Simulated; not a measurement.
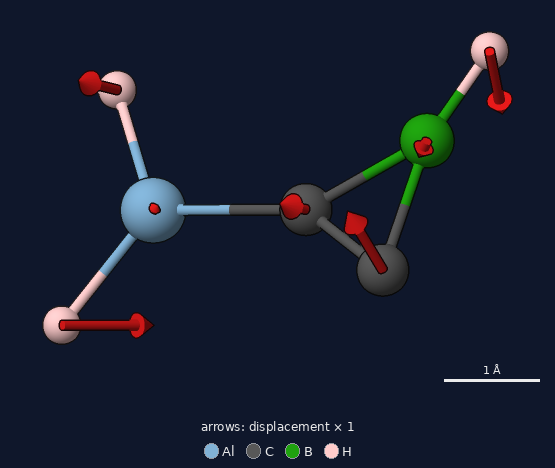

This is a relaxation of C2H3AlB (multiplicity 2). The starting structure is drawn; red arrows show the displacements, at their true length. The two geometries are superimposed by the best rigid fit.

The picture is a ball-and-stick view, seen at a tilt.

The calculation used UKS PBE0-D4/def2-TZVP. Set-up: force threshold 0.005 eV/Å; at most 200 steps.

**Describe the change and its energy.**

The largest move after the best rigid fit is that of an H atom, 1.22 Å. By element the largest moves are H 1.22 Å, C 0.96 Å, B 0.27 Å, Al 0.10 Å. Some distances before and after: Al–C 1.958 → 1.921 Å, C–C 1.349 → 1.320 Å, B–H 1.151 → 1.179 Å, Al–H 1.553 → 1.579 Å. Among the angles between lasting bonds that change: Al–C–B 150.4° → 128.5°, Al–C–C 149.2° → 171.0°, H–Al–H 115.9° → 124.6°. Over 17 accepted moves (19 points after the start) the energy falls by 0.211 eV. Largest force component: 1.5 eV/Å at the start, 0.0018 eV/Å at the end. The line search rejected the trial steps at points 4, 9 of the run, counted from 0.

The PBE0-D4/def2-TZVP relaxation behind this (7 atoms in its input) needed 82 s of wall time on 2 threads of Arm Neoverse V1. Command: `dft run in.yaml --threads 2 --pin off --events-out ev --progress --plain --max-ram 4352MiB`. The host was shared, so the time is rough. The program was a development build.
